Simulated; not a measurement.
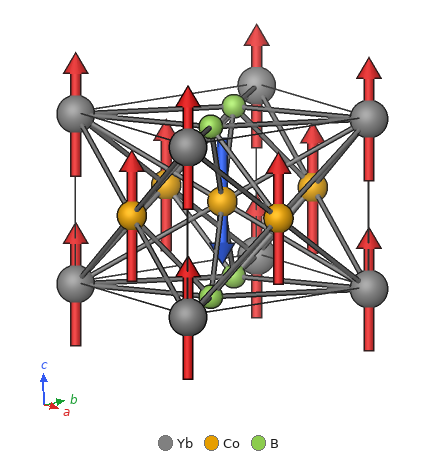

Ball-and-stick model, viewed slightly off an axis. The simulation cell is drawn as a box. Arrows are the site magnetic moments above 0.25 μB (those induced on non-metal atoms are left out); longer means larger, and red and blue are up and down (without spin-orbit coupling the axis itself is arbitrary).

This is the lowest state found for YbCo3B2. Calculation details: DFT, PAW plane waves, r2SCAN; a kinetic-energy cutoff of 500 eV, a 4×4×6 sampling of the Brillouin zone, Fermi-Dirac smearing of 0.052 eV, collinear spins.

Which kind of magnetic order is this?

Answer. Ferrimagnetic (within this cell). Site moments: 1 Yb +0.5 μB, 2 Co +0.6 to +0.7 μB and 1 Co −0.5 μB. The net spin moment of the whole cell is 1.2 μB.

The structure was taken from a known structure type with the cell strained and the atoms shaken on purpose. The final geometry of a relaxation with the program, DFT, PAW plane waves, r2SCAN is shown.

The run behind this (6 atoms in its input) took 5.1 min of wall time on 2 threads of AMD EPYC 9R45 (Zen 5), with a peak memory of 0.88 GiB. The host was shared, so the time is rough. The program was a development build.
